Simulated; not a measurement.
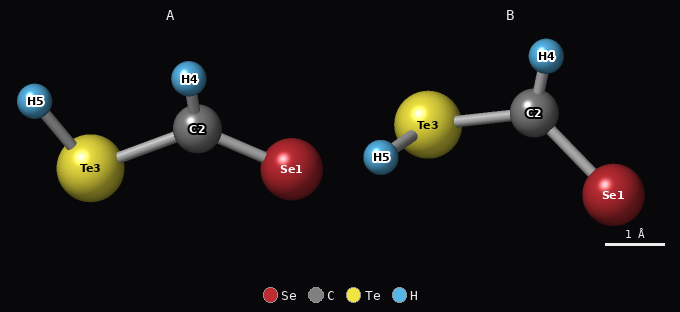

Two geometries of CH2SeTe, drawn at one scale. One is the start of a relaxation, the other its converged end. The picture is a ball-and-stick view, seen face on.

The calculation used an electronic-structure code, RKS revPBE/def2-SVP. (no spin polarisation; force threshold 0.015 eV/Å; at most 40 steps)

Question: Which one is relaxed?

Answer: Structure A is the relaxed one. The run was meant to prepare an end point of a later path (torsion) calculation, from a guessed geometry; whether the relaxed structure still is that end point isn't judged here. H5 moves most after the best rigid fit: 1.01 Å. Largest moves by element: H 1.01 Å, Te 0.80 Å, Se 0.65 Å, C 0.28 Å. Some distances before and after: Se1–C2 1.944 → 1.777 Å, C2–H4 1.087 → 1.108 Å, Te3–H5 1.706 → 1.690 Å, C2–Te3 2.107 → 2.117 Å. Among the angles between lasting bonds that change: Te3–C2–H4 117.2° → 112.4°, C2–Te3–H5 91.2° → 94.5°, Se1–C2–H4 118.9° → 122.1°. Among other motions, groups turn about C2–Te3 by about 90°. Over 12 accepted moves (13 points after the start) the energy falls by 0.872 eV. Largest force component: 2.9 eV/Å at the start, 0.0071 eV/Å at the end. The line search rejected the trial step at point 2 of the run, counted from 0.

Cost: the revPBE/def2-SVP relaxation behind this (5 atoms in its input) needed 65 s of wall time on one thread of Intel Xeon at 2.5 GHz (Skylake/Cascade Lake), with a peak memory of 0.13 GiB. Command: `dft run input.yaml --threads 1 --pin off --max-ram 2048MiB --backend cpu --events-out ev --progress --plain --runs-dir out`. The host was shared with other jobs. The program was a development build.
